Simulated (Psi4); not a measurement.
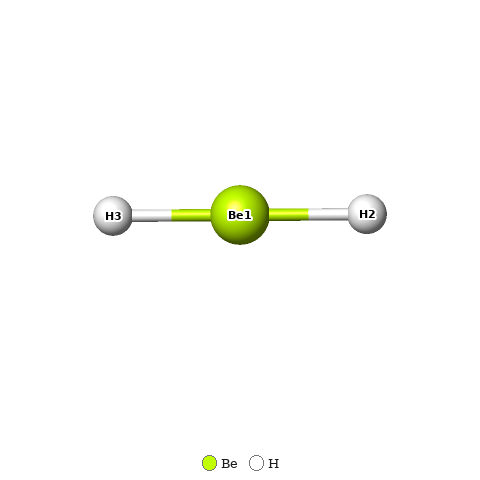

The molecule: BeH₂ (beryllium dihydride), SMILES [BeH2], singlet.

Unscaled harmonic wavenumbers and double-harmonic intensities, BLYP/6-31+G(d), Psi4 1.11, at a geometry relaxed at this level, isolated molecule. Modes within 2 cm⁻¹ of each other count as one line, with their intensities summed.

Predict the infrared spectrum.

Answer. The most intense lines lie at 726.2 cm⁻¹ (515.7 km/mol) and 2233.7 cm⁻¹ (263.6 km/mol). It has no imaginary mode, so it is a minimum.

```tsv
cm⁻¹	km/mol
726.2 (×2)	515.7
2007.8	0.0
2233.7	263.6
```

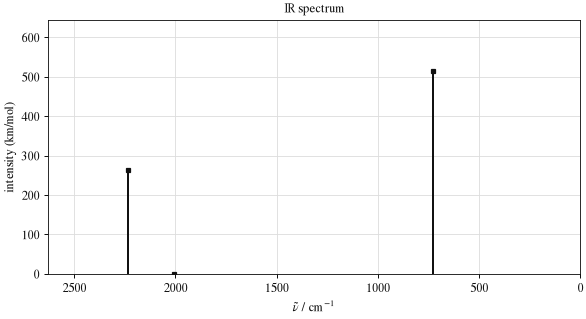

Caveats: double-zeta basis.

Time and hardware: the Psi4 run behind this (3 atoms in its input) needed 15 s of wall time on one thread of AMD EPYC 7R43 (Zen 3). Command: `psi4 -i job.in -o job.out -n 1`. The host was shared with other jobs.
